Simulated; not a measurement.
# Amorphous (GeTe)₁₂(Sb₂Te₃)₁₀: density of states by PBE and r²SCAN

Amorphous (GeTe)₁₂(Sb₂Te₃)₁₀. The cell has 74 atoms. It was melted and quenched with a machine-learned potential, then relaxed with PBE. The same atoms were then run with PBE and r²SCAN, each at the Γ point alone. Each curve has its zero at its own highest filled level.

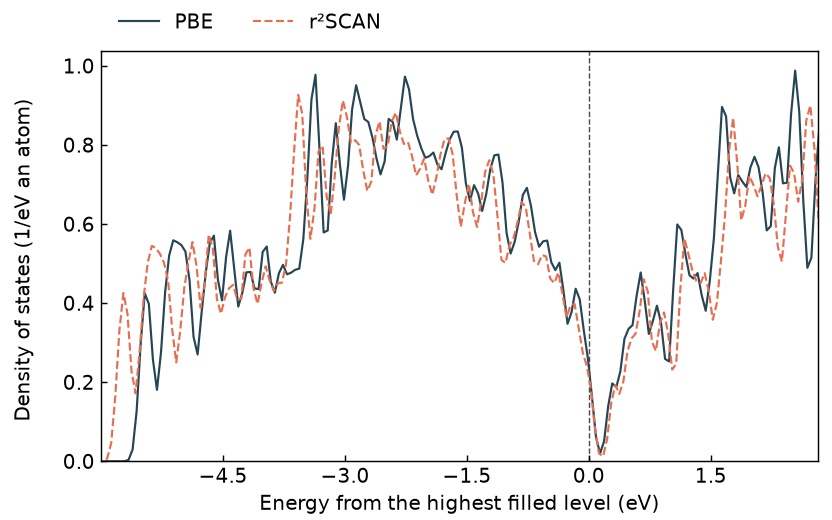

| functional | gap (eV) |
| --- | --- |
| PBE | 0.28 |
| r²SCAN | 0.31 |

From PBE to r²SCAN the gap grows by 0.03 eV, from 0.28 to 0.31 eV. Spin–orbit coupling is left out.

Unless a measurement is named, the values are calculated.

Measured cost of the runs behind these results (SCF and DOS, Ge6Sb10Te21, 74 atoms, k-mesh 1×1×1), all on 4 threads of Arm Neoverse V2, shared host:

| level | cutoff | wall time |
| --- | --- | --- |
| PBE+D3(BJ) | 420 eV | 38 s |
| r2SCAN+D3(BJ) | 500 eV | 86 s |
